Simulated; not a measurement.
# Run report: GdB₆, single-point calculation

The run: single-point calculation of GdB₆ (Pm-3m, 7 atoms in the cell). Method and program: DFT, PBE, plane waves, PAW, Ueff = 6 eV on Gd f, spin-polarised.

The structure was built on a prototype by a generator; it need not be a known phase. Figures and captions count atoms from 1; the log counts them from 0 in places.

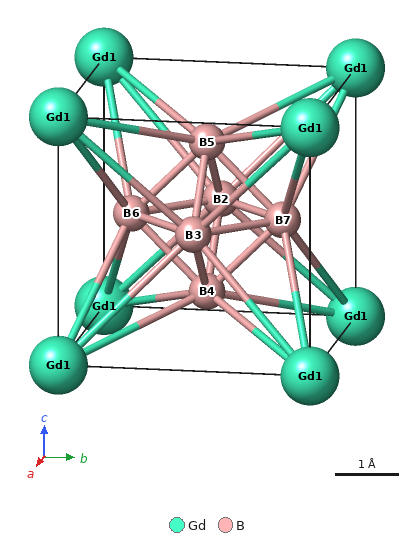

**Figure 1.** The structure as given in the input (ball-and-stick view of the cell of the calculation, seen slightly off an axis; atoms are numbered from 1 in the order of the input).

**Input**
```yaml
crystal:
  lattice:
    - [4.1101708679, 0.0, 0.0]
    - [0.0, 4.1101708679, 0.0]
    - [0.0, 0.0, 4.1101708679]
  atoms:
    - { symbol: Gd, position: [0.0, 0.0, 0.0], spin: 7.0 }
    - { symbol: B, position: [0.199147801, 0.5, 0.5] }
    - { symbol: B, position: [0.800852199, 0.5, 0.5] }
    - { symbol: B, position: [0.5, 0.5, 0.199147801] }
    - { symbol: B, position: [0.5, 0.5, 0.800852199] }
    - { symbol: B, position: [0.5, 0.199147801, 0.5] }
    - { symbol: B, position: [0.5, 0.800852199, 0.5] }
basis:
  ecutwfc: 420
  ecutrho_ratio: 4
kpoints:
  mp_grid: { grid: [6, 6, 6] }
hamiltonian:
  xc: pbe
  hubbard: { sites: [{ species: Gd, l: f, u_eff: 6.0 }] }
scf:
  occupations: { method: gaussian, width: 0.05 }
  algorithm: density_mixing
output:
  forces: true
  stress: true
  write_density: true
  write_potential: true
  elf: true
  volumetric_format: npy
magnetization:
  spin_polarized: true
```

Hardware: 4 threads of Arm Neoverse V1, 24 GiB of memory available, shared host.

Launched with:
```bash
dft run input.yaml --threads 4 --pin off --max-ram 8192MiB --backend cpu --events-out ev --progress --plain --runs-dir out
```

**What the program printed**
```
Gd: projections on atomic orbitals take those of the free atom [Kr 4d10] 4f7 5s2 5p6 5d1 6s2, of charge +0.00 (hamiltonian.pseudopotentials.projection_atoms); the dataset's partial waves leave at most 2.5e-4 of an orbital's norm unspanned inside its sphere
B: projections on atomic orbitals take those of the free atom [He] 2s2 2p1, of charge +0.00 (hamiltonian.pseudopotentials.projection_atoms); the dataset's partial waves leave at most 3.0e-9 of an orbital's norm unspanned inside its sphere
Engine: dft, aarch64-unknown-linux-gnu
Pseudopotentials: kind: paw
Pseudopotential: Gd, paw, valence charge 18, recommended cutoff 420 eV (normal), Gd.paw
Pseudopotential: B, paw, valence charge 3, recommended cutoff 420 eV (normal), B.paw
Functional definition: PBE
  parameter kappa = 0.804
  parameter beta = 0.06672455060314922
  exchange = pbe_x(kappa = kappa, mu = beta*pi^2/3)
  correlation = pbe_c(beta = beta)
Crystal: 7 atoms, lattice volume = 69.435 Å³
Basis set: ecut = 420 eV, 1357 PW (Γ), exchange–correlation on 60×60×60 points (8 copies of the dense FFT grid, shifted against one another)
Bands: 29, of which v1, the nominal top of the filled ones, is band 18 counted from 1 (17 counted from 0)
Symmetry: 48 space group operations
Space group: Pm-3m (ITA 221), of the structure as read, at distance tolerance 4.1e-5 Å
Magnetic group: BNS 221.92 (UNI 1594), of the structure as read, at distance tolerance 4.1e-5 Å
k-points: 20 of 216
Non-local potential: Gd, projectors of the file, l = 0: 3, l = 1: 2, l = 2: 2, l = 3: 3
Non-local potential: B, projectors of the file, l = 0: 2, l = 1: 2, l = 2: 1
PAW form: soft (Blöchl's): semilocal exchange-correlation on the pseudo side does not see the compensation charge
PAW one-centre angular grid: Gd, 590 points (default); XC on 64 Gauss nodes
PAW one-centre angular grid: B, 110 points (default); XC on 64 Gauss nodes
Initial density: superposition of atomic densities (chi_scale 0.1, normalization cell, long waves kept (reshape's long-wave potential 0.00 eV rms))
Starting moments: Σ|m| = 7 μB on 1 of 7 sites
Initial wavefunctions: pseudopotential atomic-orbital guess
Functional: x = pbe(κ = 0.804, μ = 0.2195149727645171), c = pbe(β = 0.06672455060314922)
SCF iter   1: F=—  HF=-10273.843853 eV  |F-HF|=—  |Δ(HF+E_count)|=         —  Δρ=5.91e-2 (↑4.34e-2 ↓5.91e-2)  dr2=1.28e1  dr2_m=3.70e-1  M=6.978 μB ∫|m|=7.056 μB  β_m=0.30  ethr=3.10e-3  ⟨swp⟩=6.2  Hψ=5273  notcnv=0
Mixer restart at iter 1: flushing history
preconditioner: auto → Kerker (q_TF=auto, 2.445 Å⁻¹)  [metal: Δε(μ)=0.054 eV  Ē_g=13.480 eV  σ=0.050 eV  W_gap=0.47  n_scr=18 (ndim 8)  ℏωp=26.0 eV  f_vac=0.000  D(μ)=2.40/eV (n_scr^D=18)]
spin=Collinear: Kerker preconditioning applied to the charge; magnetization (m = ρ↑ − ρ↓) channel mixes plain (no charge-response kernel on spin).
SCF iter   2: F=—  HF=-10272.635375 eV  |F-HF|=—  |Δ(HF+E_count)|=    1.21e0  Δρ=4.44e-2 (↑3.36e-2 ↓4.44e-2)  dr2=7.85e0  dr2_m=2.30e-1  M=7.001 μB ∫|m|=7.077 μB  β_m=0.65  ethr=3.10e-3  ⟨swp⟩=3.3  Hψ=2383  notcnv=0  defer=98
SCF iter   3: F=—  HF=-10270.558841 eV  |F-HF|=—  |Δ(HF+E_count)|=    2.08e0  Δρ=9.04e-3 (↑9.04e-3 ↓4.78e-3)  dr2=1.32e-1  dr2_m=8.87e-3  M=7.092 μB ∫|m|=7.152 μB  β_m=0.58  ethr=3.10e-3  ⟨swp⟩=4.1  Hψ=2911  notcnv=0  defer=98
SCF iter   4: F=—  HF=-10270.509309 eV  |F-HF|=—  |Δ(HF+E_count)|=   4.95e-2  Δρ=3.55e-3 (↑3.33e-3 ↓3.55e-3)  dr2=3.15e-2  dr2_m=6.58e-4  M=7.107 μB ∫|m|=7.162 μB  β_m=0.79  ethr=3.66e-4  ⟨swp⟩=3.2  Hψ=2881  notcnv=0  defer=100
SCF iter   5: F=—  HF=-10270.517658 eV  |F-HF|=—  |Δ(HF+E_count)|=   8.35e-3  Δρ=1.01e-3 (↑8.98e-4 ↓1.01e-3)  dr2=5.49e-3  dr2_m=6.04e-6  M=7.122 μB ∫|m|=7.173 μB  β_m=0.89  ethr=8.76e-5  ⟨swp⟩=2.4  Hψ=2358  notcnv=0  defer=100
SCF iter   6: F=—  HF=-10270.516963 eV  |F-HF|=—  |Δ(HF+E_count)|=   6.95e-4  Δρ=3.23e-4 (↑1.69e-4 ↓3.23e-4)  dr2=1.92e-4  dr2_m=8.89e-6  M=7.128 μB ∫|m|=7.179 μB  β_m=0.95  ethr=1.53e-5  ⟨swp⟩=2.3  Hψ=1699  notcnv=0  defer=100
SCF iter   7: F=—  HF=-10270.516943 eV  |F-HF|=—  |Δ(HF+E_count)|=   2.01e-5  Δρ=6.14e-5 (↑5.25e-5 ↓6.14e-5)  dr2=9.66e-6  dr2_m=1.39e-7  M=7.129 μB ∫|m|=7.180 μB  β_m=0.97  ethr=5.34e-7  ⟨swp⟩=2.0  Hψ=1864  notcnv=0  defer=100
SCF iter   8: F=—  HF=-10270.516952 eV  |F-HF|=—  |Δ(HF+E_count)|=   9.50e-6  Δρ=1.94e-5 (↑1.88e-5 ↓1.94e-5)  dr2=8.36e-7  dr2_m=6.96e-8  M=7.131 μB ∫|m|=7.181 μB  β_m=0.99  ethr=2.68e-8  ⟨swp⟩=2.0  Hψ=1825  notcnv=0  defer=100
SCF iter   9: F=—  HF=-10270.516953 eV  |F-HF|=—  |Δ(HF+E_count)|=   5.66e-7  Δρ=5.84e-6 (↑5.84e-6 ↓5.83e-6)  dr2=9.77e-8  dr2_m=9.27e-9  M=7.131 μB ∫|m|=7.181 μB  β_m=0.99  ethr=2.32e-9  ⟨swp⟩=2.0  Hψ=1807  notcnv=0  defer=100
SCF iter  10: F=-10270.516953 eV  HF=-10270.516953 eV  |F-HF|=1.15e-9  |Δ(HF+E_count)|=   7.24e-8  Δρ=1.35e-6 (↑1.07e-6 ↓1.35e-6)  dr2=2.19e-9  dr2_m=5.85e-10  M=7.132 μB ∫|m|=7.182 μB  ethr=2.71e-10  ⟨swp⟩=13.8  Hψ=8463  notcnv=0
SCF 1 converged in 10 iterations: F = -10270.516953 eV  dr2 = 2.19e-9
  greatest PAW one-centre occupation: 0.998 electrons in one spin orbital (limit 2), on the Gd atom at site 0 (counted from 0), in its partial waves of l = 0
```

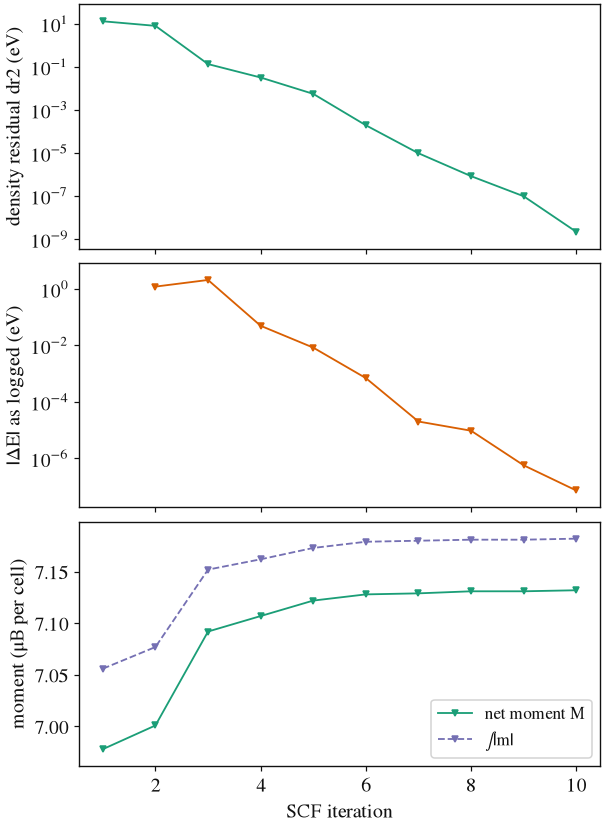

**Figure 2.** Convergence of the self-consistent field: density residual dr2, size of the energy change and magnetic moment against the SCF iteration. The residual falls at every step. The net moment goes from 7.0 to 7.1 μB per cell.

```
SCF converged after 10 iterations
Magnetization: 7.1315 μB (21.5658 up, 14.4342 down)
Absolute magnetization: 7.1819 μB (∫|ρ↑−ρ↓|, with the PAW one-centre terms)
Spin contamination: 0.0119 ħ² per cell (⟨S²⟩ above its minimum at these occupations)
Per-site moments (μB) at R_I (Å): [(7.047556800608629, 1.245500431754503), (-0.002158701186527729, 0.6752884793131507), (-0.0021587011865277484, 0.6752884793131507), (-0.0021587011865277454, 0.6752884793131507), (-0.002158701186527731, 0.6752884793131507), (-0.0021587011865277107, 0.6752884793131507), (-0.002158701186527712, 0.6752884793131507)]
Free energy (F): -10270.516953 eV
Harris-Foulkes:  -10270.516953 eV  (|F-HF|=1.15e-9)
Internal energy: -10270.514523 eV  (E = F + TS)
E sigma→0 (E₀):  -10270.515738 eV
Entropy (-TS):   -0.002430 eV (-0.347 meV/atom)
Fermi energy:    12.848762 eV
--- Per-component energies (eV) ---
  E_band       = 23.413409
  E_kinetic    = 705.579510
  E_local      = -2209.848972  (includes V_loc(G=0)·N_el)
  E_nonlocal   = 355.271455
  E_hartree    = 899.029821
  E_xc         = -430.227659
  E_vxc        = -487.104214  (∫ρ·V_xc dr)
  E_hubbard    = 0.135356  (on-site DFT+U / exact-exchange correction)
  E_vhub       = -20.844866  (the Hubbard potential's part of the band-sum identity)
  E_paw        = -6919.794824  (= ΣΔE_a)
  E_vpaw       = -117.698430  (= ΣTr[D̂ρ^β])
  E_aug_tail   = -0.000017  (compensation charges beyond the density's cutoff)
  E_ewald      = -2670.659192
  E_smearing   = -0.002430  (= −TS)
  E_closure    = -0.000000  (closes the sum)
  Σ components = -10270.516953   (vs F -10270.516953, Δ=0.00e0)
--- Forces (eV/Å), atoms counted from 1 ---
  atom   1  Gd    -0.00000000     0.00000000    -0.00000000
  atom   2  B     -0.00108935     0.00000000     0.00000000
  atom   3  B      0.00108935    -0.00000000     0.00000000
  atom   4  B     -0.00000000    -0.00000000    -0.00108935
  atom   5  B     -0.00000000    -0.00000000     0.00108935
  atom   6  B     -0.00000000    -0.00108935     0.00000000
  atom   7  B      0.00000000     0.00108935     0.00000000
  max |Σ_I F_I| component: 4.30e-17 eV/Å
--- Stress (GPa, compression-positive) ---
        0.003226       0.000000       0.000000
        0.000000       0.003226       0.000000
        0.000000       0.000000       0.003226
  P = ⅓ Tr σ = 0.0032 GPa (0.032 kbar)
--- Band table (eV; the first three rows and the last of 40) ---
  k-point 0 ↑: bands = ["-33.9656", "-11.2571", "-11.2571", "-11.2571", "-3.2043", "3.2986", "3.2986", "3.2986", "3.3351", "3.3351", "3.3351", "3.3520", "4.2520", "4.8551", "4.8551", "4.8551", "5.6373", "5.6373", "10.7244", "10.7244", "10.7244", "13.5819", "13.5819", "13.9659", "13.9659", "13.9659", "15.8171", "15.8171", "15.8171"]
  k-point 1 ↑: bands = ["-33.9647", "-11.2911", "-11.2533", "-11.2533", "-3.0907", "3.0603", "3.3127", "3.3127", "3.3186", "3.3388", "3.3388", "3.3488", "3.4692", "4.8824", "4.8824", "4.8829", "5.7868", "6.9616", "10.1161", "10.1161", "10.8748", "11.9311", "13.8562", "14.6300", "14.6300", "15.4177", "15.5764", "15.5764", "15.7849"]
  k-point 2 ↑: bands = ["-33.9629", "-11.3578", "-11.2457", "-11.2457", "-2.8366", "2.0458", "3.2883", "3.3322", "3.3322", "3.3424", "3.3520", "3.3563", "3.3563", "4.9398", "4.9398", "5.1096", "6.1390", "8.6215", "9.3188", "9.3188", "10.5428", "11.2456", "14.1512", "14.1512", "14.4813", "14.6116", "15.7772", "17.1940", "17.1940"]
  k-point 19 ↓: bands = ["-30.8394", "-9.1009", "-9.1009", "-9.1009", "-2.2199", "2.5741", "2.5741", "2.5741", "7.1931", "7.1931", "7.1931", "10.2264", "10.2264", "10.2264", "14.4345", "14.5603", "14.5603", "14.5603", "14.5992", "14.5992", "14.5992", "15.9975", "16.7182", "16.7182", "16.8875", "16.8875", "16.8875", "17.4704", "19.2028"]
Occupation matrices written to [file]
```

**File rho_z.tsv**
```
# z_ang	rho[e/angstrom^3]	rho_spin[e/angstrom^3]
# format = dft-planar-average/11
# lattice	4.110170868	0.000000000	0.000000000
# lattice	0.000000000	4.110170868	0.000000000
# lattice	0.000000000	0.000000000	4.110170868
# sites	7
# site	64	0.000000000	0.000000000	0.000000000
# site	5	0.818531490	2.055085434	2.055085434
# site	5	3.291639378	2.055085434	2.055085434
# site	5	2.055085434	2.055085434	0.818531490
# site	5	2.055085434	2.055085434	3.291639378
# site	5	2.055085434	0.818531490	2.055085434
# site	5	2.055085434	3.291639378	2.055085434
0.000000	1.031708e0	5.500297e-1
0.137006	9.865001e-1	4.978148e-1
0.274011	8.619114e-1	3.675253e-1
0.411017	6.912588e-1	2.192297e-1
0.548023	5.215240e-1	1.054243e-1
0.685028	3.924037e-1	4.258718e-2
0.822034	3.201602e-1	1.671562e-2
0.959040	2.986223e-1	7.668644e-3
1.096046	3.109080e-1	4.066901e-3
1.233051	3.415100e-1	2.272448e-3
1.370057	3.821436e-1	1.278551e-3
1.507063	4.275859e-1	6.566329e-4
1.644068	4.690892e-1	2.624039e-4
1.781074	4.963398e-1	6.439288e-5
1.918080	5.069280e-1	9.762356e-6
2.055085	5.085950e-1	7.822465e-6
2.192091	5.069280e-1	9.762356e-6
2.329097	4.963398e-1	6.439288e-5
2.466103	4.690892e-1	2.624039e-4
2.603108	4.275859e-1	6.566329e-4
2.740114	3.821436e-1	1.278551e-3
2.877120	3.415100e-1	2.272448e-3
3.014125	3.109080e-1	4.066901e-3
3.151131	2.986223e-1	7.668644e-3
3.288137	3.201602e-1	1.671562e-2
3.425142	3.924037e-1	4.258718e-2
3.562148	5.215240e-1	1.054243e-1
3.699154	6.912588e-1	2.192297e-1
3.836159	8.619114e-1	3.675253e-1
3.973165	9.865001e-1	4.978148e-1
```

**File v_z.tsv**
```
# z_ang	v_es[eV]	v_tot_up[eV]	v_tot_dn[eV]
# format = dft-planar-average/11
# xc	pbe
# density_cutoff_ev	1680
# datasets	Gd=:simpson_from_first_knot:soft	B=:simpson_from_first_knot:soft
# lattice	4.110170868	0.000000000	0.000000000
# lattice	0.000000000	4.110170868	0.000000000
# lattice	0.000000000	0.000000000	4.110170868
# sites	7
# site	64	0.000000000	0.000000000	0.000000000
# site	5	0.818531490	2.055085434	2.055085434
# site	5	3.291639378	2.055085434	2.055085434
# site	5	2.055085434	2.055085434	0.818531490
# site	5	2.055085434	2.055085434	3.291639378
# site	5	2.055085434	0.818531490	2.055085434
# site	5	2.055085434	3.291639378	2.055085434
0.000000	3.039148e0	-8.882725e0	-8.545271e0
0.137006	3.050321e0	-8.808821e0	-8.478849e0
0.274011	3.019984e0	-8.651328e0	-8.344515e0
0.411017	3.004096e0	-8.365861e0	-8.094525e0
0.548023	3.248671e0	-7.769791e0	-7.538600e0
0.685028	3.961250e0	-6.747888e0	-6.557256e0
0.822034	5.123914e0	-5.387463e0	-5.238835e0
0.959040	6.491536e0	-3.964758e0	-3.857977e0
1.096046	7.688674e0	-2.881201e0	-2.805943e0
1.233051	8.454640e0	-2.400844e0	-2.342696e0
1.370057	8.284462e0	-2.970846e0	-2.921984e0
1.507063	6.452090e0	-5.226179e0	-5.186712e0
1.644068	3.207488e0	-8.846647e0	-8.820688e0
1.781074	-2.341580e-1	-1.265119e1	-1.263689e1
1.918080	-2.718633e0	-1.543646e1	-1.542871e1
2.055085	-3.614960e0	-1.644280e1	-1.643768e1
2.192091	-2.718633e0	-1.543646e1	-1.542871e1
2.329097	-2.341580e-1	-1.265119e1	-1.263689e1
2.466103	3.207488e0	-8.846647e0	-8.820688e0
2.603108	6.452090e0	-5.226179e0	-5.186712e0
2.740114	8.284462e0	-2.970846e0	-2.921984e0
2.877120	8.454640e0	-2.400844e0	-2.342696e0
3.014125	7.688674e0	-2.881201e0	-2.805943e0
3.151131	6.491536e0	-3.964758e0	-3.857977e0
3.288137	5.123914e0	-5.387463e0	-5.238835e0
3.425142	3.961250e0	-6.747888e0	-6.557256e0
3.562148	3.248671e0	-7.769791e0	-7.538600e0
3.699154	3.004096e0	-8.365861e0	-8.094525e0
3.836159	3.019984e0	-8.651328e0	-8.344515e0
3.973165	3.050321e0	-8.808821e0	-8.478849e0
```

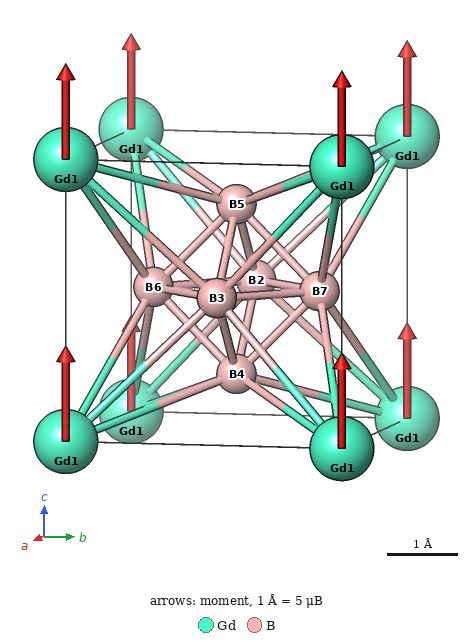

**Figure 3.** Magnetic moments of the sites as red arrows (ball-and-stick view of the cell of the calculation, seen slightly off an axis; atoms are numbered from 1 in the order of the input); small moments hardly show. The run is collinear, so the axis drawn is arbitrary. Site moments: Gd1 (7.05 μB). They are counted near the atoms and needn't add up to the moment of the cell.

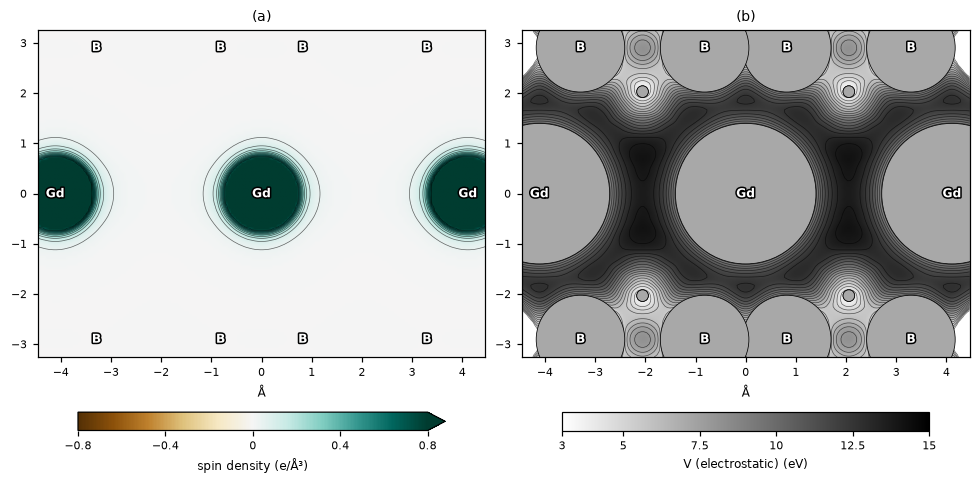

**Figure 4.** (a) spin density (up minus down); (b) electrostatic potential (local pseudopotential plus Hartree) felt by an electron on the (011) plane of the conventional cell. Grey discs, where drawn, cover atomic cores. The section cuts through Gd and B sites. The cell of the calculation (7 atoms) carries 7.1 μB net. Outside the cores the potential energy rises away from the atoms and is highest about 1.6 Å from the nearest atoms; outside the discs it spans about 11 eV, and its zero is arbitrary. The fields are those of the smooth PAW valence density.

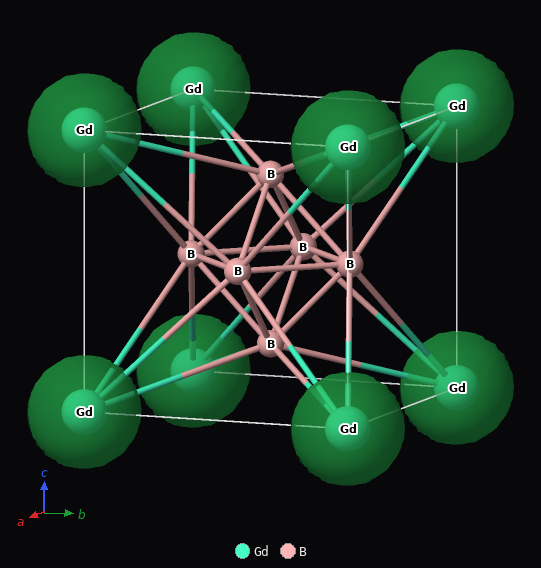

**Figure 5.** Isosurface of the magnetisation density (up minus down) at +0.4 e/Å³ (green), seen slightly off an axis. Sticks mark near contacts. The outline is the cell set on symmetry axes. The cell of the calculation (7 atoms) carries 7.1 μB net.

**Results in brief**

- outcome: converged
- space group (tolerance 0.01 Å): Pm-3m (221)
- electrons treated: 36
- free energy: −10270.5170 eV
- Fermi energy: 12.849 eV
- net moment of the cell: 7.13 μB
- integrated absolute moment: 7.18 μB
- pressure: 0.00 GPa
- largest force (length of the vector): 0.001 eV/Å
- wall time: 3 s (CPU time 11 s)
- peak memory: 0.46 GiB

Settings chosen away from the usual ones: scf.algorithm = "density_mixing". DFT+U on an f shell has many self-consistent states, and spin–orbit coupling is left out here.
